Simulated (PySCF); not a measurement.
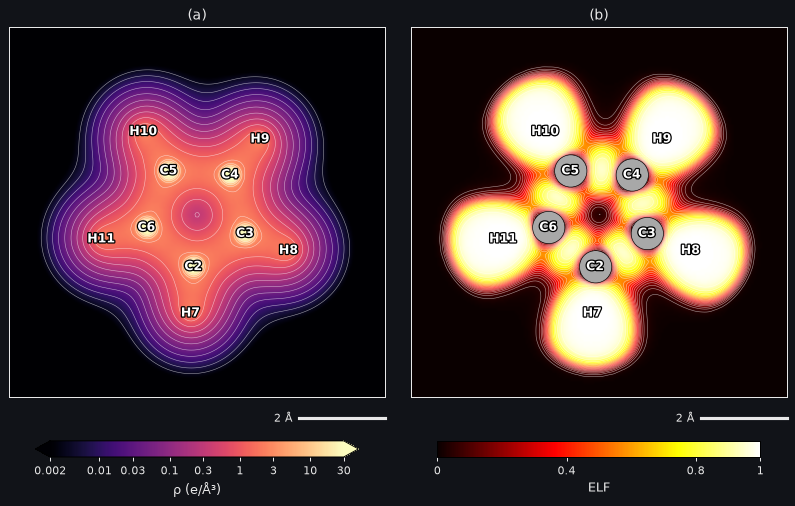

Figure. C7H8NO2Ru (SMILES [NH3]->[Ru+2]1234(<-[C-]#[O+])(<-[C-]#[O+])<-[cH]5[cH]->1[cH]->2[cH-]->3[cH]->45) (charge +1). (a) electron density; (b) electron localisation function on the plane of atoms C2, C3 and H8. Grey discs cover the atomic cores in the ELF map.

Geometry: PBE0-D3(BJ)/def2-SVP; core potentials replace the inner electrons of Ru.

The calculation used CAM-B3LYP/def2-SVPD, SCF density, gas phase, scalar-relativistic core potentials on the heavy atoms in PySCF.

```yaml
atoms:
  - { symbol: Ru, position_ang: [0.0595, 0.2094, -0.4022] }
  - { symbol: C, position_ang: [0.8125, 1.1011, 1.4646] }
  - { symbol: C, position_ang: [1.3478, -0.2290, 1.3804] }
  - { symbol: C, position_ang: [0.2697, -1.1421, 1.3769] }
  - { symbol: C, position_ang: [-0.9544, -0.3917, 1.4971] }
  - { symbol: C, position_ang: [-0.6081, 0.9813, 1.5803] }
  - { symbol: H, position_ang: [1.3866, 2.0246, 1.5251] }
  - { symbol: H, position_ang: [2.4046, -0.4881, 1.3119] }
  - { symbol: H, position_ang: [0.3554, -2.2277, 1.3288] }
  - { symbol: H, position_ang: [-1.9603, -0.8029, 1.5760] }
  - { symbol: H, position_ang: [-1.3083, 1.8101, 1.6898] }
  - { symbol: C, position_ang: [1.5587, 0.4229, -1.5304] }
  - { symbol: O, position_ang: [2.5033, 0.5799, -2.1452] }
  - { symbol: C, position_ang: [-0.8452, 1.5981, -1.2997] }
  - { symbol: O, position_ang: [-1.3826, 2.4778, -1.7826] }
  - { symbol: N, position_ang: [-0.8066, -1.2787, -1.6993] }
  - { symbol: H, position_ang: [-1.7805, -1.4691, -1.4575] }
  - { symbol: H, position_ang: [-0.3099, -2.1695, -1.6440] }
  - { symbol: H, position_ang: [-0.8049, -1.0131, -2.6856] }
```

Q: Interpret the plot.

A: Atoms in the plane: C and H.
C–C (1.41 Å): ρ is about 2 e/Å³ halfway; the ELF peaks at about 0.95 between the atoms, as expected for localised, covalent bonding.
C–H (1.09 Å): ρ at the midpoint is about 2 e/Å³; the ELF climbs to about 1 towards the hydrogen, as it does in any bond to H; an ordinary covalent bond to hydrogen.

The TDDFT CAM-B3LYP/def2-SVPD run behind this (19 atoms in its input) took 3.5 min (wall time) on one thread of Arm Neoverse V1, with a peak memory of 1.9 GiB. The host was shared with other jobs.
